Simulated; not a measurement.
# Layer-resolved density of states of three layers of 2H-MoTe₂

The density of states of three layers of 2H-MoTe₂, projected onto the atoms of each layer (PBE-D3(BJ), 18 × 18 k-points in the plane). Symbols along the top name the layers, the dashed line is the valence edge. The brightest or darkest 1 % of values share one colour.

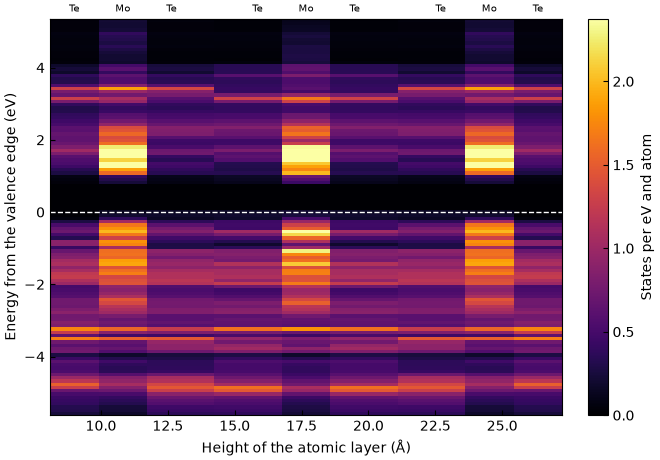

On this mesh of k-points the gap is 0.74 eV, and no layer has states in it. In the top 1 eV of the valence band the Mo layers at 10.8 and 24.5 Å have the most states per atom (1.23 per eV), in the lowest 1 eV of the conduction band the Mo layers at 10.8, 17.7 and 24.5 Å (1.88). Spin–orbit coupling is left out.

Values given without a source come from calculations.

Run time: 73 s on 4 threads of Arm Neoverse V2, shared host (SCF, bands and DOS, PBE-D3(BJ), Te2Mo, 9 atoms, k-mesh 18×18×1, cutoff 420 eV).
